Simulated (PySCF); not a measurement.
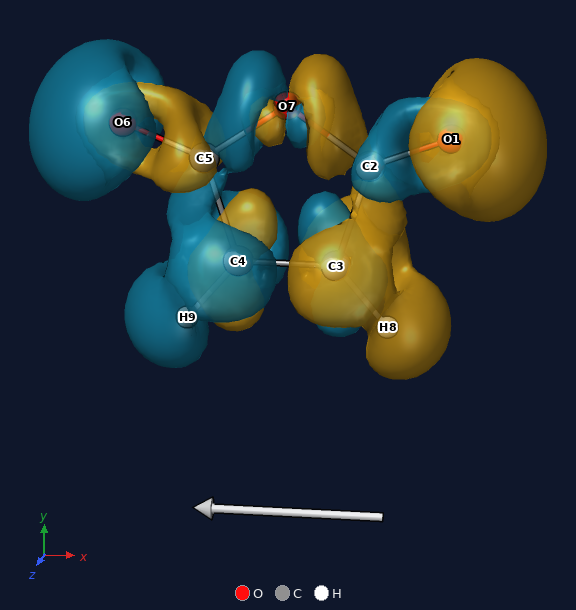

C4H2O3, SMILES `O=C1C=CC(=O)O1`. Change of the electron density in a uniform field of 0.41 V/Å along −x (arrow), surfaces at ±0.003 e/Å³ (yellow: gain, teal: loss).

Method: r2SCAN/def2-SVPD; geometry: GFN2-xTB; program: PySCF. No frequency check shows the geometry to be a minimum.

The field was applied in both directions; the picture shows the one opposite to the script's first.

What dipole is induced, and what polarisability does it imply?

Answer. The induced dipole is 1.61 D (along the field); α along this axis, from the fields in both directions, is 79 bohr³ (11.7 Å³).

Time and hardware: the PySCF run behind this (9 atoms in its input) needed 3.4 min of wall time on one thread of Arm Neoverse N1. The host was shared with other jobs.
